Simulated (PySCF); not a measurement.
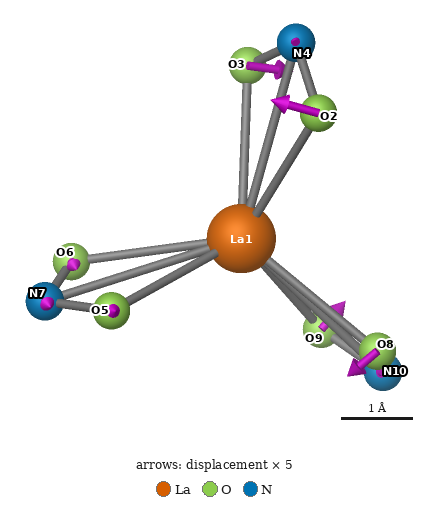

This is a relaxation of LaN₃O₆. The starting structure is drawn; purple arrows show the displacements, 5 times their true length. The two geometries are superimposed by the best rigid fit.

A ball-and-stick model, seen at a tilt.

The start is a saddle point found before, displaced along its imaginary mode.

Method: PySCF 2.14.0, RKS r2SCAN, La lcecp-1-SVP with ECP46, O def2-SVP, N def2-SVP; non-relativistic Hamiltonian with scalar-relativistic core potentials; density fitting.

The input:
```
mol = gto.M(atom='''
La     0.00000    -0.00000    -0.00000
O      2.25071    -0.24924     1.07104
O      2.25157     0.24921    -1.03174
N      2.95329    -0.00001     0.02222
O     -1.18189     1.91881     0.98082
O     -1.06924     1.98029    -1.12197
N     -1.47663     2.55763    -0.07978
O     -0.96474    -2.04112     1.10231
O     -1.28642    -1.85796    -1.00047
N     -1.47666    -2.55761     0.05757''',
    basis={'La': 'lcecp-1-SVP', 'O': 'def2-SVP', 'N': 'def2-SVP'},
    ecp={'La': 'lcecp-1-SVP'},
    charge=0, spin=0)
mf = dft.RKS(mol, xc='R2SCAN')
mf.grids.atom_grid = (50, 194)  # f atoms: at least (60, 302), unpruned
mf = mf.density_fit()  # La AutoAux, O def2-universal-JKFIT, N def2-universal-JKFIT
mf.conv_tol = 1e-08; mf.max_cycle = 55
mf.kernel(dm0)
# quasi-Newton relaxation in Cartesian coordinates to a largest gradient under 0.00045 Eh/bohr, steps kept in the point group
```

Command:
```bash
OMP_NUM_THREADS=4 python run.py
```

Atoms of which element are displaced furthest, and by how much?

Oxygen: up to 0.14 Å, against 0.05 Å for nitrogen.

What happened in the run?

The energy falls by 6.44 kJ/mol in 9 geometry steps. Largest force component: 1.5 eV/Å at the start, 0.013 eV/Å at the end. The largest move after the best rigid fit is that of O2, 0.14 Å. By element the largest moves are O 0.14 Å, N 0.05 Å. La stays in place. Some distances before and after: O2–N4 1.287 → 1.264 Å, La1–O8 2.512 → 2.494 Å, La1–O6 2.515 → 2.497 Å, La1–O2 2.505 → 2.489 Å.

Time and hardware: the PySCF run behind this (10 atoms in its input) took 3.8 min of wall time on 4 threads of AMD EPYC (Zen 3). The host was shared, so the time is rough.
